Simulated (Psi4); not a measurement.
# BHLYP/6-31G(d) (spherical functions) run of CHBr2F (SMILES FC(Br)Br)

Aim: the energy change on altering one bond length of CHBr2F at BHLYP/6-31G* (spherical functions), from 2 runs. 

The calculation is run with Psi4 1.11.

## (1) The molecule

CHBr2F has 5 atoms, charge 0, and is taken as a singlet. SMILES: `FC(Br)Br`. The coordinates come from a PBE0-D4/def2-TZVP relaxation.

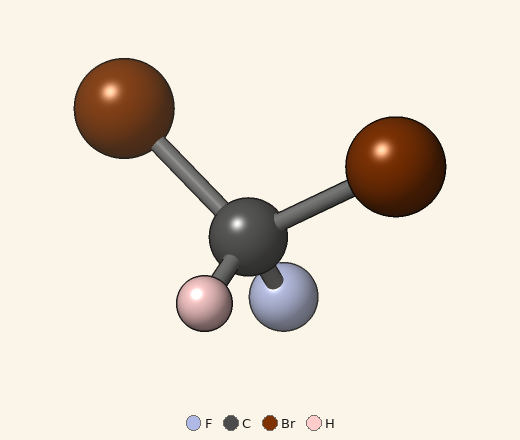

Viewed from a chosen angle; fluorine light blue, carbon dark grey, bromine brown, hydrogen pink.

## (2) A single-point energy at BHLYP/6-31G(d) (spherical functions)

File job.in:

```
memory 2.2 GB

molecule {
  0 1
  F     -0.600920    -0.184840     1.263390
  C     -0.045380     0.120690     0.085480
  Br     1.772910    -0.516240     0.041810
  Br    -1.107080    -0.618300    -1.342960
  H     -0.019530     1.198700    -0.047720
  units angstrom
  symmetry c1
}

set puream true
set e_convergence 1e-09
set d_convergence 1e-08
set scf_type pk
set dft_radial_points 99
set dft_spherical_points 590

E, wfn = energy("bhhlyp/6-31G*", return_wfn=True)
oeprop(wfn, "WIBERG_LOWDIN_INDICES", "QUADRUPOLE", "DIPOLE")
```

Launch:

```sh
psi4 -i job.in -o job.out -n 1
```

job.out:

```text
[...]
  Running in c1 symmetry.
[...]
  Nuclear repulsion =  483.601908920114113
[...]
  Multiplicity = 1
[...]
  Nalpha       = 43
  Nbeta        = 43
[...]
    Number of basis functions: 94
[...]
   @RKS iter   1: -5285.63202552077018   -2.80293e+00   1.99473e-02 DIIS/ADIIS
[...]
   @RKS iter  11: -5286.13514089339606   -1.18234e-11   6.30638e-09 DIIS
[...]
    Orbital Energies [Eh]
    ---------------------
    Doubly Occupied:
       1A   -485.593515     2A   -485.593510     3A    -63.556129
       4A    -63.556120     5A    -57.200274     6A    -57.200271
       7A    -57.197175     8A    -57.197174     9A    -57.197126
      10A    -57.197125    11A    -25.356190    12A    -10.796050
      13A     -9.172012    14A     -9.172009    15A     -6.920396
      16A     -6.920392    17A     -6.908073    18A     -6.908071
      19A     -6.907912    20A     -6.907910    21A     -2.873538
      22A     -2.873521    23A     -2.869476    24A     -2.869458
      25A     -2.869347    26A     -2.869342    27A     -2.858499
      28A     -2.858497    29A     -2.858496    30A     -2.858495
      31A     -1.422297    32A     -0.967683    33A     -0.894541
      34A     -0.768725    35A     -0.649443    36A     -0.599314
[...]
  @RKS Final Energy: -5286.13514089339606
   => Energetics <=
    Nuclear Repulsion Energy =            483.6019089201141128
    One-Electron Energy =               -8318.9917089406335435
    Two-Electron Energy =                2650.7275751185084118
    DFT Exchange-Correlation Energy =    -101.4729159913862588
    Empirical Dispersion Energy =           0.0000000000000000
    VV10 Nonlocal Energy =                  0.0000000000000000
    Total Energy =                      -5286.1351408933969651
[...]
 Multipole Moments:
 ------------------------------------------------------------------------------------
     Multipole            Electronic (a.u.)      Nuclear  (a.u.)        Total (a.u.)
 ------------------------------------------------------------------------------------
 L = 1.  Multiply by 2.5417464519 to convert [e a0] to [Debye]
 Dipole X            :          1.5018473           -1.4596816            0.0421657
 Dipole Y            :         -2.3366345            2.8311888            0.4945544
 Dipole Z            :         -2.9512872            2.8271275           -0.1241597
 Magnitude           :                                                    0.5116421
 L = 2.  Multiply by 1.3450342976 to convert [e a0^2] to [Debye ang]
 Quadrupole XX       :       -580.0297822          544.8566348          -35.1731475
 Quadrupole XY       :         -3.6712162            3.3185289           -0.3526872
[...]
```

Run time: 8.4 s. Hardware: 1 thread of Intel Xeon 6975P-C (Granite Rapids), shared host; peak memory 0.87 GiB.

## (3) The distorted shape at the same level

File input.json:

```json
{
 "schema_name": "qcschema_input",
 "schema_version": 1,
 "molecule": {
  "schema_name": "qcschema_molecule",
  "schema_version": 2,
  "symbols": ["F", "C", "Br", "Br", "H"],
  "geometry": [0.46948545, 0.76789588, 4.54695129, 1.5193039, 1.3452639, 2.32102399, 4.95537401, 0.14164064, 2.23849965, -2.092078, -1.16841766, -2.5378266, 1.56815332, 3.38240756, 2.06931247],
  "molecular_charge": 0,
  "molecular_multiplicity": 1,
  "fix_symmetry": "c1"
 },
 "driver": "energy",
 "model": {
  "method": "bhhlyp",
  "basis": "6-31G*"
 },
 "keywords": {
  "puream": true,
  "e_convergence": 1e-09,
  "d_convergence": 1e-08,
  "scf_type": "pk",
  "dft_radial_points": 99,
  "dft_spherical_points": 590
 }
}
```

Launch:

```sh
psi4 --qcschema input.json -n 1 --memory 2200MB
```

stdout:

```text
[...]
  Running in c1 symmetry.
[...]
  Nuclear repulsion =  373.215254394001249
[...]
  Multiplicity = 1
[...]
  Nalpha       = 43
  Nbeta        = 43
[...]
    Number of basis functions: 94
[...]
   @RKS iter   1: -5285.28067692838431   -2.94614e+00   2.05519e-02 ADIIS/DIIS
[...]
   @RKS iter  17: -5286.00105486690154   -8.18545e-12   5.41611e-09 DIIS
[...]
    Orbital Energies [Eh]
    ---------------------
    Doubly Occupied:
       1A   -485.649164     2A   -485.542246     3A    -63.611187
       4A    -63.502794     5A    -57.255384     6A    -57.252499
       7A    -57.251984     8A    -57.147219     9A    -57.144045
      10A    -57.144043    11A    -25.421684    12A    -10.851471
      13A     -9.226656    14A     -9.116107    15A     -6.974846
      16A     -6.963510    17A     -6.961606    18A     -6.863743
      19A     -6.852214    20A     -6.852208    21A     -2.928039
      22A     -2.924793    23A     -2.923054    24A     -2.913076
      25A     -2.913011    26A     -2.816476    27A     -2.813099
      28A     -2.813094    29A     -2.802885    30A     -2.802885
      31A     -1.473609    32A     -0.981017    33A     -0.824915
      34A     -0.802156    35A     -0.688919    36A     -0.641549
[...]
  @RKS Final Energy: -5286.00105486690154
   => Energetics <=
    Nuclear Repulsion Energy =            373.2152543940012492
    One-Electron Energy =               -8097.7279131283048628
    Two-Electron Energy =                2539.8783397240781596
    DFT Exchange-Correlation Energy =    -101.3667358566763710
    Empirical Dispersion Energy =           0.0000000000000000
    VV10 Nonlocal Energy =                  0.0000000000000000
    Total Energy =                      -5286.0010548669015407
[...]
 Multipole Moments:
 ------------------------------------------------------------------------------------
     Multipole            Electronic (a.u.)      Nuclear  (a.u.)        Total (a.u.)
 ------------------------------------------------------------------------------------
 L = 1.  Multiply by 2.5417464519 to convert [e a0] to [Debye]
 Dipole X            :          1.7747537           -0.2550986            1.5196551
 Dipole Y            :         -2.5832661            3.6696321            1.0863661
 Dipole Z            :         -3.0517785            4.4478058            1.3960273
 Magnitude           :                                                    2.3320453
[...]
```

The result, in JSON:

```text
{
 "driver": "energy",
 "model": {
  "method": "bhhlyp",
  "basis": "6-31G*"
 },
 "success": true,
 "return_result": -5286.0010548669015,
 "properties": {
  "calcinfo_nbasis": 94,
  "calcinfo_nmo": 94,
  "calcinfo_nalpha": 43,
  "calcinfo_nbeta": 43,
  "calcinfo_natom": 5,
  "nuclear_repulsion_energy": 373.21525439400125,
  "return_energy": -5286.0010548669015,
  "scf_one_electron_energy": -8097.727913128305,
  "scf_two_electron_energy": 2539.878339724078,
  "scf_xc_energy": -101.36673585667637,
  "scf_dipole_moment": [1.519655097497369, 1.0863660632051815, 1.396027306176407],
  "scf_total_energy": -5286.0010548669015,
  "scf_iterations": 17
 }
}
```

Wall time 9.3 s (1 thread of Intel Xeon 6975P-C (Granite Rapids), shared host); peak memory 0.83 GiB.

## (4) Summary of results

At BHLYP/6-31G* (spherical functions):

```
                                                          quantity           value
                                         first shape: total energy  -5286.13514 Eh
                                        first shape: dipole moment          1.30 D
                                          first shape: HOMO energy        -9.46 eV
                                          first shape: LUMO energy        -0.20 eV
                                        first shape: HOMO–LUMO gap         9.26 eV
                                     distorted shape: total energy  -5286.00105 Eh
                                    distorted shape: dipole moment          5.93 D
                                      distorted shape: HOMO energy        -8.36 eV
                                      distorted shape: LUMO energy        -4.96 eV
                                    distorted shape: HOMO–LUMO gap         3.40 eV
energy change with the C2–Br4 bond stretched from 1.927 to 3.469 Å        3.649 eV
```

One bond (distorted shape) is far stretched, which a spin-restricted single reference describes badly; a broken-symmetry solution may lie lower. With the C2–Br4 bond stretched from 1.927 to 3.469 Å the energy rises by 3.65 eV (352 kJ/mol). The first shape isn't relaxed at this level, so the change isn't measured from a minimum. A restricted reference can't describe the breaking bond well at this length.
